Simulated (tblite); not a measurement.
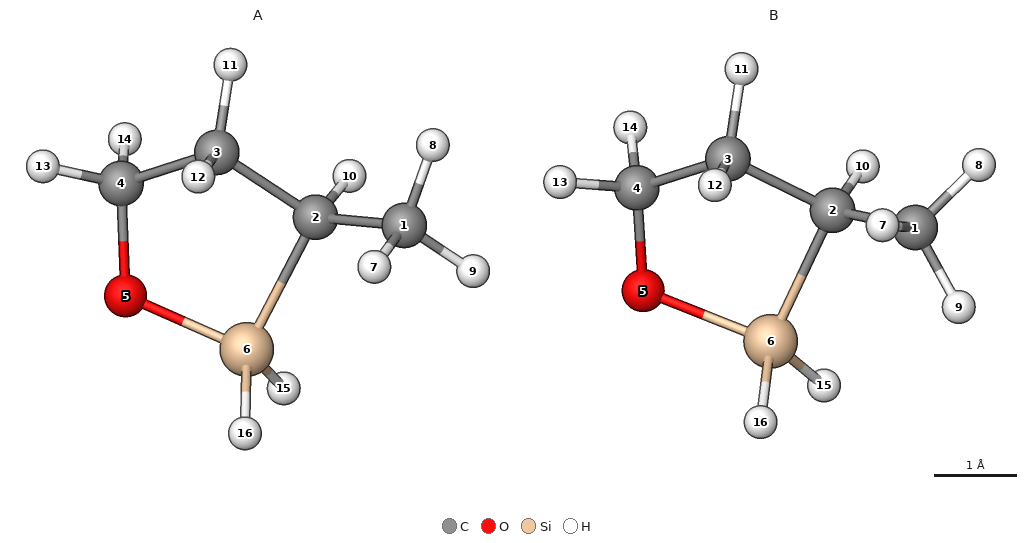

Two geometries of C4H10OSi, drawn at one scale. One is the start of a relaxation, the other its converged end. The picture is a ball-and-stick view, seen at a tilt.

Computed with tblite, GFN2-xTB geometry optimisation, gas phase. 

Which of the two is the end point?

Answer. Structure A is the relaxed one. Over 68 geometry steps the energy falls by 57.2 kJ/mol. The largest moves after the best rigid fit, 0.64 Å, are those of H8 and H9. By element the largest moves are H 0.64 Å, O 0.21 Å, Si 0.15 Å, C 0.10 Å. Near-neighbour distances that change, for instance: O5–Si6 1.709 → 1.635 Å, C4–O5 1.356 → 1.411 Å, C3–C4 1.473 → 1.527 Å, C4–H13 1.135 → 1.093 Å. Bond angles that change, for instance: C2–C3–H11 105.7° → 112.8°, C1–C2–H10 114.3° → 108.1°, C3–C4–H13 106.5° → 112.1°. Groups turn about C1–C2 by about 40°.

Timing: the GFN2-xTB geometry optimisation behind this (16 atoms in its input) needed 0.21 s of wall time on one thread of AMD EPYC 9R45, with a peak memory of 0.18 GiB. The host was shared with other jobs.
